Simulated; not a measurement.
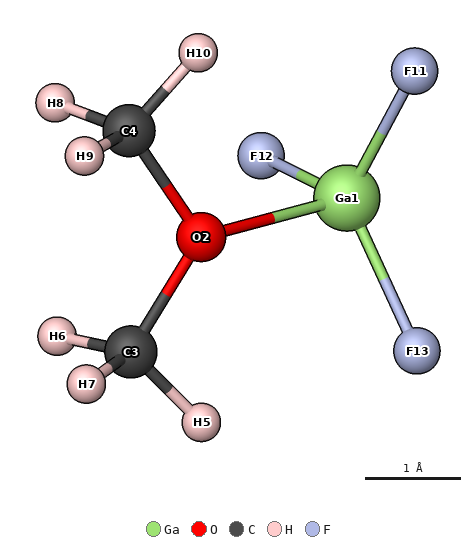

The input geometry of run A (ball-and-stick view, seen at a tilt; atoms are numbered from 1 in the order of the input). Sticks mark near contacts. Bond lengths as drawn: C–H 1.11 Å, C–O 1.44 Å, F–Ga 1.77 Å and Ga–O 2.04 Å.

# C2H6F3GaO: a changed input and its effect

System: C2H6F3GaO (Ga(OMe2)F3).
Method of run A: RKS revPBE-D4/def2-TZVP.

The geometry comes from this level: PBE-D4/def2-SVP. Text and figures count atoms from 1; the logs count them from 0 in places.

### Input, run A
```yaml
crystal:
  periodic: [false, false, false]
  atoms:
    - {symbol: Ga, position_ang: [0.184314, -0.322580, -1.803679]}
    - {symbol: O, position_ang: [0.141478, -0.240529, 0.230840]}
    - {symbol: C, position_ang: [-1.125091, -0.489084, 0.864631]}
    - {symbol: C, position_ang: [0.980210, 0.743981, 0.859294]}
    - {symbol: H, position_ang: [-1.615696, -1.272481, 0.258323]}
    - {symbol: H, position_ang: [-1.743294, 0.433976, 0.878586]}
    - {symbol: H, position_ang: [-0.952884, -0.852929, 1.898578]}
    - {symbol: H, position_ang: [0.477518, 1.734685, 0.873078]}
    - {symbol: H, position_ang: [1.217344, 0.418020, 1.893019]}
    - {symbol: H, position_ang: [1.901121, 0.787436, 0.249341]}
    - {symbol: F, position_ang: [1.942167, -0.272787, -2.001944]}
    - {symbol: F, position_ang: [-0.687270, 1.164030, -2.204879]}
    - {symbol: F, position_ang: [-0.719928, -1.831728, -1.995179]}
basis:
  gaussian: {orbitals: def2-TZVP, initial_orbitals: start.molden}
hamiltonian: {xc: {name: revPBE}, dispersion: d4}
scf: {omitted_lower_state_checks: [starts]}
output: {orbitals: {seedname: orbitals}}
```

Command:
```bash
dft run in.yaml --threads 4 --pin off --events-out ev --progress --plain --max-ram 4787MiB
```

Hardware: 4 threads of Arm Neoverse V2, 23 GiB of memory available, shared host.

### Output (run A)
```
Functional definition: revPBE
  parameter kappa = 1.245
  parameter beta = 0.06672455060314922
  exchange = pbe_x(kappa = kappa, mu = beta*pi^2/3)
  correlation = pbe_c(beta = beta)
these checks for a lower state are left out or cut short: starts
1611 factors; their error is unknown
mean field evaluation 1: about -64748.4079 eV, gradient 1.5e1 eV
mean field evaluation 2: about -64748.5728 eV, gradient 2.1e-1 eV
mean field evaluation 4: about -64748.5225 eV, gradient 5.9e-4 eV
mean field -64748.52247246 eV, -2379.4643127381 hartree, gradient 5.4e-6 eV, S^2 0.000000; 0 other end points of the search recorded, 0 dependent functions left out
reference -64748.52253003 eV, -2379.4643148538 hartree; 42, 42 occupied and 228, 228 virtual orbitals, 1611 factors
Total energy: -64749.35296484 eV, -2379.4948327701 hartree
Checks for a lower state left out: starts
```

The input of run B differs as follows (lines with − go, lines with + come):
```diff
+total_charge: 1
+magnetization: {spin_polarized: true, initial_magnetization: 1}
```

How does run B compare with run A?

The two differ by one electron: at this geometry, removing it changes the energy by 11.09 eV. The HOMO goes from −7.96 to −13.86 eV. The LUMO goes from −1.56 to −13.91 eV. Where the LUMO lies below the HOMO, the two belong to different spins, or the levels aren't filled from the bottom. On the same kind of shared host run B took about 6.1 times as long.

### Output (run B)
```
Functional definition: revPBE
  parameter kappa = 1.245
  parameter beta = 0.06672455060314922
  exchange = pbe_x(kappa = kappa, mu = beta*pi^2/3)
  correlation = pbe_c(beta = beta)
these checks for a lower state are left out or cut short: starts
1611 factors; their error is unknown
mean field evaluation 1: about -64737.1550 eV, gradient 1.0e1 eV
mean field evaluation 2: about -64737.4020 eV, gradient 6.7e0 eV
mean field evaluation 4: about -64737.5101 eV, gradient 3.9e-1 eV
mean field evaluation 8: about -64737.5174 eV, gradient 2.0e-3 eV
mean field evaluation 16: about -64737.5174 eV, gradient 2.3e-4 eV
mean field -64737.51739495 eV, -2379.0598835990 hartree, gradient 3.0e-6 eV, S^2 0.751785; 0 other end points of the search recorded, 0 dependent functions left out
reference -64737.51744963 eV, -2379.0598856086 hartree; 42, 41 occupied and 228, 229 virtual orbitals, 1611 factors
Total energy: -64738.26417259 eV, -2379.0873271713 hartree
Checks for a lower state left out: starts
```

### The two runs side by side

| quantity | run A | run B |
| --- | --- | --- |
| outcome | converged | converged |
| total energy (hartree) | −2379.494833 | −2379.087327 |
| HOMO (eV) | −7.96 | −13.86 |
| LUMO (eV) | −1.56 | −13.91 |
| basis functions | 270 | 270 |
| ⟨S²⟩ | – | 0.752 |
| wall time (shared host) | 2.8 s | 17 s |
